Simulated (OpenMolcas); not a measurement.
# A workflow on Si2H5OF (SMILES O[SiH](F)[SiH3]), part 2 of 3

OpenMolcas 26.06. The steps go on from the part before.

## 5. The energy along one coordinate at SC-NEVPT2(2,2)/ANO-R1 (sfX2C, RICD fitting, pt2 variant SC-NEVPT2) (run 4)

step4.input reads:

```
>>> EXPORT MOLCAS_PRINT=2
>>> COPY $CurrDir/step2.RasOrb $Project.RasOrb
>>> ForEach K in (1, 2, 3, 4, 5, 6, 7, 8, 9)

&GATEWAY
 Coord=$CurrDir/point$K.xyz
 Basis=ANO-R1
 Group=NoSym
 RICD

&SEWARD

&RASSCF
 FileOrb=$Project.RasOrb
 Spin=1
 Nactel=2 0 0
 Inactive=24
 Ras2=2
 OrbListing=Nothing
 OrbAppear=Compact

&CASPT2
 SC-NEVPT2
 Frozen=12
>>> EndDo
```

Launch:

```
$ export MOLCAS_MEM=1860
$ pymolcas step4.input > step4.log
```

The log of the run:

```text
--- Start Module: gateway ---

                                              &GATEWAY

                       available to each process: 1.9 GB of memory, 1 thread

++    Symmetry information:
      ---------------------

                    Character Table for C1

                             E
                    a        1  x, y, xy, Rz, z, xz, Ry, yz, Rx, I
--

++    Basis set information:
      ----------------------

      Basis set label: O.ANO-R...3S2P1D.

      Electronic valence basis set:
      ------------------
      Associated Effective Charge   8.000000 au
      Associated Actual Charge      8.000000 au
      Nuclear Model: Finite nucleus - Gaussian distribution
        Gaussian exponent, Xi/bohr**(-2):  5.86314E+08

      Shell  nPrim  nBasis  Cartesian Spherical Contaminant
         s      13       3        X
         p       8       2        X
         d       4       1                 X

      Basis set label: SI.ANO-R...4S3P1D.

      Electronic valence basis set:
      ------------------
      Associated Effective Charge  14.000000 au
      Associated Actual Charge     14.000000 au
      Nuclear Model: Finite nucleus - Gaussian distribution
        Gaussian exponent, Xi/bohr**(-2):  4.34677E+08

      Shell  nPrim  nBasis  Cartesian Spherical Contaminant
         s      16       4        X
         p      11       3        X
         d       7       1                 X

      Basis set label: F.ANO-R...3S2P1D.

      Electronic valence basis set:
      ------------------
      Associated Effective Charge   9.000000 au
      Associated Actual Charge      9.000000 au
      Nuclear Model: Finite nucleus - Gaussian distribution
        Gaussian exponent, Xi/bohr**(-2):  5.35469E+08

      Shell  nPrim  nBasis  Cartesian Spherical Contaminant
         s      13       3        X
         p       8       2        X
         d       4       1                 X

      Basis set label: SI.ANO-R...4S3P1D.

      Electronic valence basis set:
      ------------------
      Associated Effective Charge  14.000000 au
      Associated Actual Charge     14.000000 au
      Nuclear Model: Finite nucleus - Gaussian distribution
        Gaussian exponent, Xi/bohr**(-2):  4.34677E+08

      Shell  nPrim  nBasis  Cartesian Spherical Contaminant
         s      16       4        X
         p      11       3        X
         d       7       1                 X

      Basis set label: H.ANO-R...2S1P.

      Electronic valence basis set:
      ------------------
      Associated Effective Charge   1.000000 au
      Associated Actual Charge      1.000000 au
      Nuclear Model: Finite nucleus - Gaussian distribution
        Gaussian exponent, Xi/bohr**(-2):  2.12482E+09

      Shell  nPrim  nBasis  Cartesian Spherical Contaminant
         s       7       2        X
         p       4       1        X
--

++    Molecular structure info:
      -------------------------

                    ************************************************
                    **** Cartesian Coordinates / bohr, angstrom ****
                    ************************************************

     Center  Label                x              y              z                     x              y              z
        1      O1              -0.899343      -1.353817       3.220456             -0.475912      -0.716409       1.704192
        2      SI2             -1.728933      -0.503062       0.366214             -0.914912      -0.266209       0.193792
        3      F3              -3.513024       1.942999       0.482810             -1.859012       1.028191       0.255492
[... 5 lines of this table left out ...]
        9      H9               3.409799       2.494421      -0.430306              1.804388       1.319991      -0.227708

                    ***************************************
                    *    InterNuclear Distances / bohr    *
                    ***************************************

               1 O1            2 SI2           3 F3            4 SI4           5 H5            6 H6
    1 O1       0.000000
    2 SI2      3.091715        0.000000
    3 F3       5.019465        3.029817        0.000000
    4 SI4      6.085951        4.420080        6.129261        0.000000
[... 4 lines of this table left out ...]
    9 H9       6.834158        6.002160        7.004521        2.808337        8.624356        8.124825

               7 H7            8 H8            9 H9
    7 H7       0.000000
    8 H8       4.570664        0.000000
    9 H9       4.582076        4.585466        0.000000

                    *******************************************
                    *    InterNuclear Distances / angstrom    *
                    *******************************************

               1 O1            2 SI2           3 F3            4 SI4           5 H5            6 H6
    1 O1       0.000000
    2 SI2      1.636065        0.000000
    3 F3       2.656186        1.603310        0.000000
    4 SI4      3.220547        2.339006        3.243465        0.000000
[... 4 lines of this table left out ...]
    9 H9       3.616480        3.176206        3.706633        1.486108        4.563813        4.299472

               7 H7            8 H8            9 H9
    7 H7       0.000000
    8 H8       2.418691        0.000000
    9 H9       2.424730        2.426524        0.000000

[... 136 lines left out ...]
                                         RASSCF iterations: Energy and convergence statistics
[... 22 lines left out ...]
      conf/sym  11     Coeff  Weight
[... 24 lines left out ...]
      Final state energy(ies):
[... 89 lines left out ...]
      Spin density orbitals for root   1 are written to the SPDORB.1 file
[... 93 lines left out ...]
      Reference energy:        -756.6122165041
[... 16 lines left out ...]
      Total energy:            -757.1726717214
[... 307 lines left out ...]
      Convergence after 10 iterations
[... 16 lines left out ...]
      Natural orbitals and occupation numbers for root  1
[... 23 lines left out ...]
::    RASSCF root number  1 Total energy:   -756.62198825
[... 98 lines left out ...]
 ###    WARNING: User changed nr of frozen orbitals.                         ###
[... 84 lines left out ...]
      Total energy:            -757.1824267579
[... 15 lines left out ...]
      Reference weight:           0.85807
[... 313 lines left out ...]
      Note: transformation to natural orbitals
[... 12 lines left out ...]
      *                                                    Final results                                                     *
[... 20 lines left out ...]
      Von Neumann Entropy (Root   1) =  0.09932
[... 143 lines left out ...]
      Imaginary shift                            0.00
[... 40 lines left out ...]
      Reference weight:           0.85751
[... 27 lines left out ...]
::    SC-NEVPT2 Root  1     Total energy:   -757.17715690
[... 302 lines left out ...]
      printout of CI-coefficients larger than  0.05 for root  1
[... 12 lines left out ...]
++    Final optimization conditions:
[... 46 lines left out ...]
      Dipole Moment (debye):
[... 131 lines left out ...]
 Compute H0 matrices for state    1
[... 29 lines left out ...]
  FINAL SC-NEVPT2 RESULT:
[... 233 lines left out ...]
      Nuclear repulsion energy =  225.25089840
[... 90 lines left out ...]
      energy=    -756.563324
[... 15 lines left out ...]
      RASSCF energy for state  1                   -756.56332379
[... 97 lines left out ...]
      Natural orbitals for root   1 are written to the RASORB.1 file
[... 92 lines left out ...]
  FINAL PC-NEVPT2 RESULT:
[... 15 lines left out ...]
      Reference energy:        -756.5633237932
[... 300 lines left out ...]
                                         RASSCF iterations: Energy and convergence statistics
[... 22 lines left out ...]
      conf/sym  11     Coeff  Weight
[... 24 lines left out ...]
      Final state energy(ies):
[... 88 lines left out ...]
      Spin density orbitals for root   1 are written to the SPDORB.1 file
[... 93 lines left out ...]
      Reference energy:        -756.5280186061
[... 16 lines left out ...]
      Total energy:            -757.0882551407
[... 307 lines left out ...]
      Convergence after 10 iterations
[... 16 lines left out ...]
      Natural orbitals and occupation numbers for root  1
[... 23 lines left out ...]
::    RASSCF root number  1 Total energy:   -756.50069001
[... 102 lines left out ...]
 ###    WARNING: User changed nr of frozen orbitals.                         ###
[... 84 lines left out ...]
      Total energy:            -757.0601972603
[... 15 lines left out ...]
      Reference weight:           0.85490
[... 313 lines left out ...]
      Note: transformation to natural orbitals
[... 12 lines left out ...]
      *                                                    Final results                                                     *
[... 20 lines left out ...]
      Von Neumann Entropy (Root   1) =  0.90255
[... 148 lines left out ...]
      Imaginary shift                            0.00
[... 40 lines left out ...]
      Reference weight:           0.85505
[... 27 lines left out ...]
::    SC-NEVPT2 Root  1     Total energy:   -757.04355188
[... 302 lines left out ...]
      printout of CI-coefficients larger than  0.05 for root  1
[... 12 lines left out ...]
++    Final optimization conditions:
[... 46 lines left out ...]
      Dipole Moment (debye):
[... 14 lines left out ...]
++    LoProp analysis:
      ----------------

++    Static properties:
      ------------------

      LoProp Charges per center

                   O1       SI2      F3       SI4      H5       H6       H7       H8       H9
      Nuclear      8.0000  14.0000   9.0000  14.0000   1.0000   1.0000   1.0000   1.0000   1.0000
      Electronic  -8.7814 -13.1645  -9.4810 -13.8085  -0.5664  -1.0081  -1.0648  -1.0631  -1.0620

      Total       -0.7814   0.8355  -0.4810   0.1915   0.4336  -0.0081  -0.0648  -0.0631  -0.0620
--

      Natural Bond Order analysis for root number:  1

++    Natural Bond Order analysis
      ---------------------------
      Based on LoProp computed density
      -------------------------------------------------------------------------------------
      Atom A       Atom B       Bond Order | Atom A       Atom B       Bond Order
        SI4          H7             0.798  |   SI4          H8             0.798
        SI4          H9             0.796  |
      -------------------------------------------------------------------------------------
      NBO located      4.782 electrons involved in    3 bonds.
      NBO located      0.999 non-bonded electrons on atom O1
      NBO located      0.903 non-bonded electrons on atom SI2
      NBO located      0.996 non-bonded electrons on atom SI2
      NBO located      1.000 non-bonded electrons on atom SI2
      NBO located      0.999 non-bonded electrons on atom SI2
      NBO located      0.998 non-bonded electrons on atom SI2
      NBO located      0.998 non-bonded electrons on atom SI2
      NBO located      1.000 non-bonded electrons on atom F3
      NBO located      1.004 non-bonded electrons on atom F3
      NBO located      0.975 non-bonded electrons on atom SI4
      NBO located      1.000 non-bonded electrons on atom SI4
      NBO located      0.999 non-bonded electrons on atom SI4
      NBO located      0.992 non-bonded electrons on atom SI4
      NBO located      0.992 non-bonded electrons on atom SI4
      The remaining    9.023 electrons are to be considered as diffuse
--

--

      Average orbitals are written to the RASORB file
      Natural orbitals for root   1 are written to the RASORB.1 file
      Spin density orbitals for root   1 are written to the SPDORB.1 file

--- Stop Module: rasscf /rc=_RC_ALL_IS_WELL_ ---
--- Module rasscf spent 3 seconds ---

--- Start Module: caspt2 ---

                                              &CASPT2

                       available to each process: 1.9 GB of memory, 1 thread

 ###############################################################################
 ###    WARNING: User changed nr of frozen orbitals.                         ###
 ###############################################################################

++    Wave function specifications:
      -----------------------------

      Number of closed shell electrons          24
      Number of electrons in active shells       2
      Max number of holes in RAS1 space          0
      Max number of electrons in RAS3 space      0
      Number of inactive orbitals               12
      Number of active orbitals                  2
      Number of secondary orbitals              63
      Spin quantum number                      0.0
      State symmetry                             1
      Number of CSFs                             3
      Number of CASSCF root(s) available         1
      NEVPT2 state passed to geometry opt.       1
      A file JOBMIX will be created
      This is a CASSCF or RASSCF reference function
--

++    Orbital specifications:
      -----------------------

      Symmetry species                           1
                                                 a
      Frozen orbitals                           12
      Inactive orbitals                         12
      Active orbitals                            2
      Secondary orbitals                        63
      Deleted orbitals                           0
      Number of basis functions                 89
--

++    NEVPT2 specifications:
      ----------------------

      Type of calculation                        SS-NEVPT2
      Internal contraction for energies          partially and strongly contracted
                                                 (PC-NEVPT2 and SC-NEVPT2)
      Denominator threshold for SC-NEVPT2        1.00E-09
      Fock operator                              state-specific
      0th-order Hamiltonian                      DYALL
      IPEA shift                                 0.00
      Real shift                                 0.00
      Imaginary shift                            0.00
      The input orbitals will be transformed to quasi-canonical
--

--------------------------------------------------------------------------------
 Estimated memory requirements:
  POLY3 :                   250070
  RHS:                      588212
  SIGMA :                   564496
  PRPCTL:                        0
 Available workspace:    232485612

++ NEVPT2 computation for group   1

********************************************************************************
 Multi-State initialization phase begins for group   1
--------------------------------------------------------------------------------
********************************************************************************
 Compute H0 matrices for state    1
--------------------------------------------------------------------------------
--------------------------------------------------------------------------------
 H0 matrices have been computed.

********************************************************************************
  NEVPT2 EQUATION SOLUTION
--------------------------------------------------------------------------------

  Total nr of NEVPT2 parameters:
   Before reduction:      414495
   After  reduction:      404814

 Variance of |WF0>:       2.3711407528
-----------------------------------------------------------------------------------------------------------------------------

  FINAL PC-NEVPT2 RESULT:

      Reference energy:        -756.4802987860
      E2 (Non-variational):      -0.5575931852
      E2 (Variational):          -0.5575931852
      Total energy:            -757.0378919713
      Residual norm:              0.0000000000
      Reference weight:           0.85534

      Contributions to the PC-NEVPT2 correlation energy
      Active & Virtual Only:         -0.0000501884
      One Inactive Excited:          -0.0222359819
      Two Inactive Excited:          -0.5353070150

  FINAL SC-NEVPT2 RESULT:

      Reference energy:        -756.4802987860
      E2 (Non-variational):      -0.5575860982
      E2 (Variational):          -0.5575860982
      Total energy:            -757.0378848842
      Residual norm:              0.0000000000
      Reference weight:           0.85535

      Contributions to the SC-NEVPT2 correlation energy
      Active & Virtual only:         -0.0000502213
      One Inactive Excited:          -0.0222293096
      Two Inactive Excited:          -0.5353065673

   (Skip denominator check etc. with SC-NEVPT2 wavefunction)

   (Skipping property calculation,
    use PROP keyword to activate)
--

  Total SC-NEVPT2 energies:
::    SC-NEVPT2 Root  1     Total energy:   -757.03788488

  A NEW JOBIPH FILE NAMED 'JOBMIX' IS PREPARED.
********************************************************************************
--- Stop Module: caspt2 /rc=_RC_ALL_IS_WELL_ ---

>>> END FOREACH

.##################.
.# Happy landing! #.
.##################.

    Timing: Wall=94.24 User=87.26 System=5.96
```

It took 95 s on 1 thread of Intel Xeon Platinum 8259CL at 2.50GHz (Skylake/Cascade Lake), shared host; peak memory 0.088 GiB.

The scan, from its lowest point:

```csv
H6–Si2 (Å),energy (kJ/mol)
1.339,25.6
1.488,0.0
1.637,13.8
1.860,67.3
2.158,153.8
2.530,247.2
2.976,320.9
3.571,364.6
4.464,379.5
```

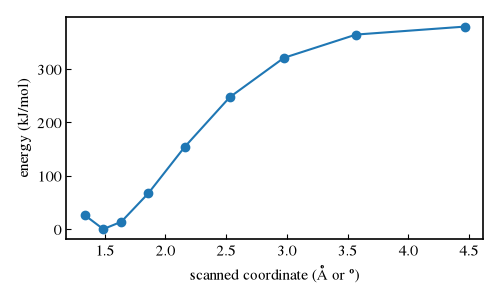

Energy along the scan.

(Part 2 of 3 ends here.)
